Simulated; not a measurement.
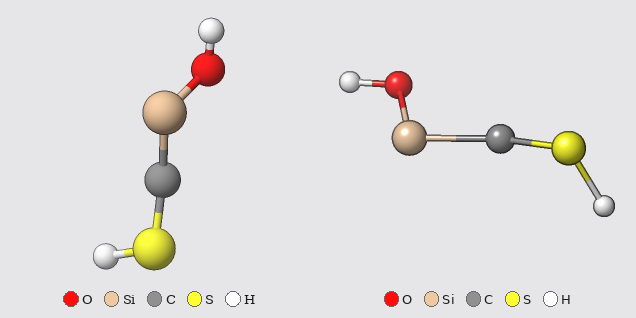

Two views of one molecule.

What is the molecular formula?

Answer. CH2OSSi, 6 atoms: 1 carbon, 2 hydrogen, 1 oxygen, 1 sulfur and 1 silicon.

How many bonds of each kind are drawn?

Answer. 1 O–Si, 1 C–Si, 1 O–H, 1 C–S, 1 S–H. Sticks follow a distance rule.

Give the symmetry (Schoenflies symbol).

Answer. C1.

More results for the same structure follow; atom numbers are the same in all pictures, views and colours differ. The geometry was computed by an optimisation with PBE0-D4/def2-TZVP. No frequency run is at hand to confirm it as a minimum.

Geometry

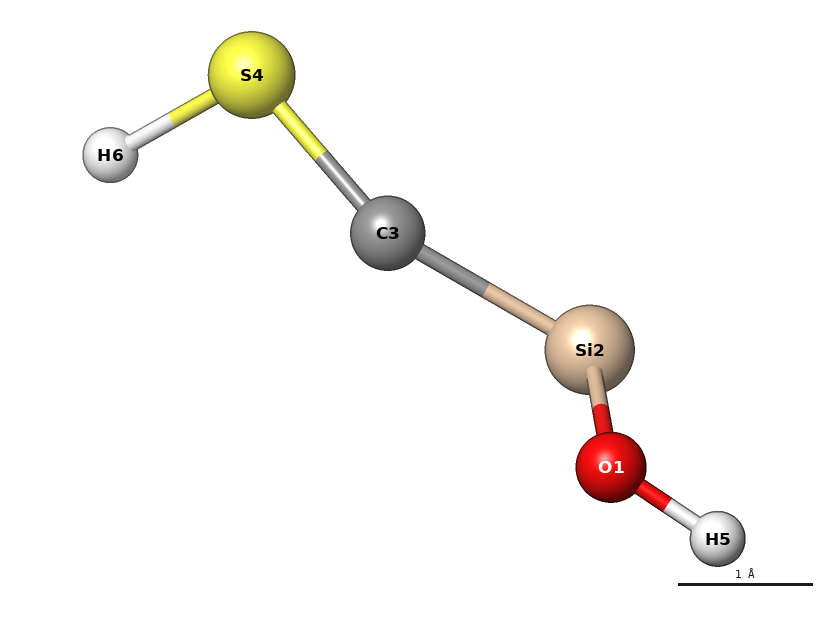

No frequency run is at hand to confirm it as a minimum.

What are the angles Si2–O1–H5, O1–Si2–C3, Si2–C3–S4, C3–S4–H6?

```json
{"angle": "Si2–O1–H5", "degrees": "112.7"}
{"angle": "O1–Si2–C3", "degrees": "106.4"}
{"angle": "Si2–C3–S4", "degrees": "155.0"}
{"angle": "C3–S4–H6", "degrees": "105.3"}
```

Electronic properties

No frequency run is at hand to confirm it as a minimum. Level of theory: RKS PBE0-D4/def2-TZVPP.

Predict the main results.

- HOMO energy (Kohn–Sham orbital): −6.38 eV
- LUMO energy (Kohn–Sham orbital): −2.79 eV
- HOMO–LUMO gap: 3.58 eV

Charges

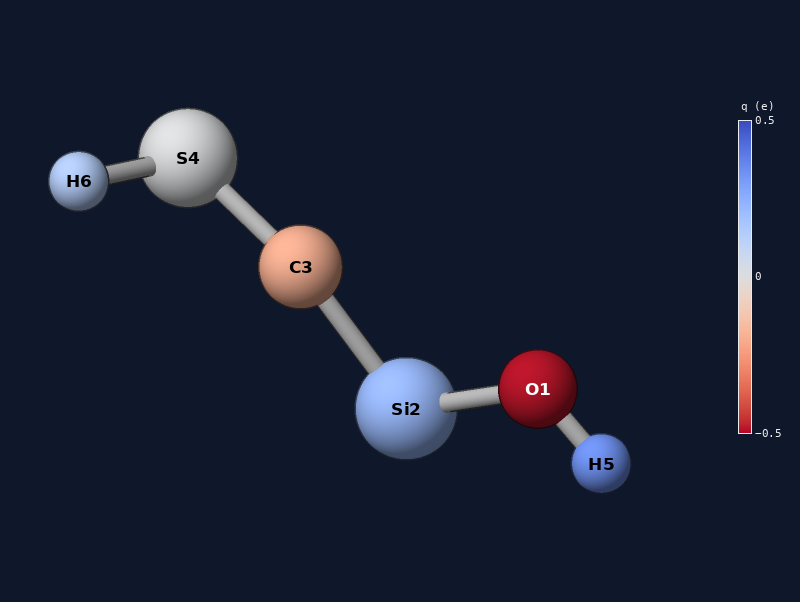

Atoms are coloured by their Mulliken charges. No frequency run is at hand to confirm it as a minimum. Level of theory: RKS PBE0-D4/def2-TZVP.

List the Mulliken charges.

```csv
atom,value (e)
O1,−0.48
Si2,0.20
C3,−0.18
S4,0.01
H5,0.32
H6,0.13
```

Dipole moment

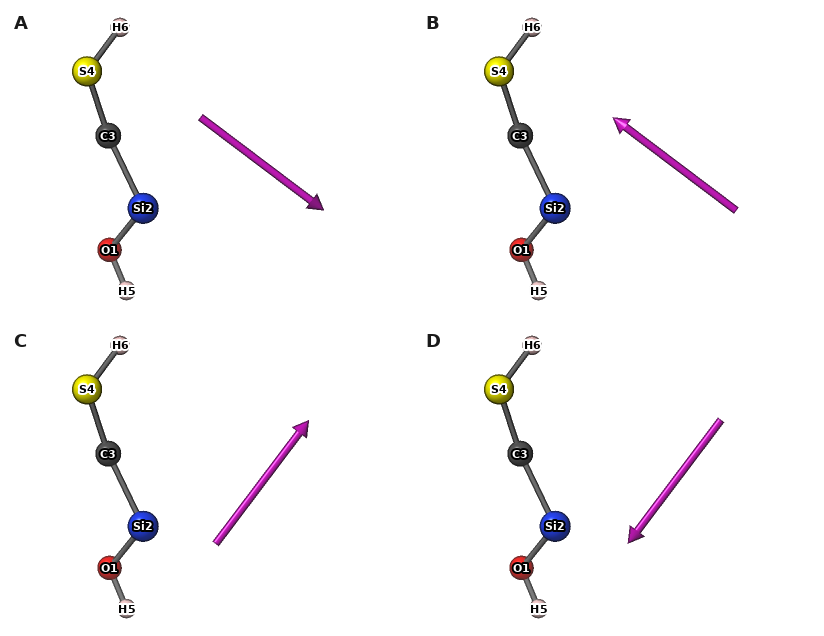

The same molecule four times, each with an arrow. No frequency run is at hand to confirm it as a minimum. Method: RKS PBE0-D4/def2-TZVP.

Which arrow points along the dipole moment, from the negative to the positive end?

Answer. C. The dipole moment is 0.65 D; it points from the side of H5 to the side of H6 (the outermost atoms at the two ends).

Mulliken values depend strongly on the basis set and can even reverse the polarity of a bond.

Wall-clock times with 6 atoms in the input: PBE0-D4/def2-TZVPP, 2.5 s; PBE0-D4/def2-TZVP, 31 s. They ran on 2 threads of Arm Neoverse V2. Launch command: `dft run in.yaml --threads 2 --pin off --events-out ev --progress --plain --max-ram 4352MiB`. Each time covers all that its run computed. The hosts were shared with other jobs. The program was a development build.
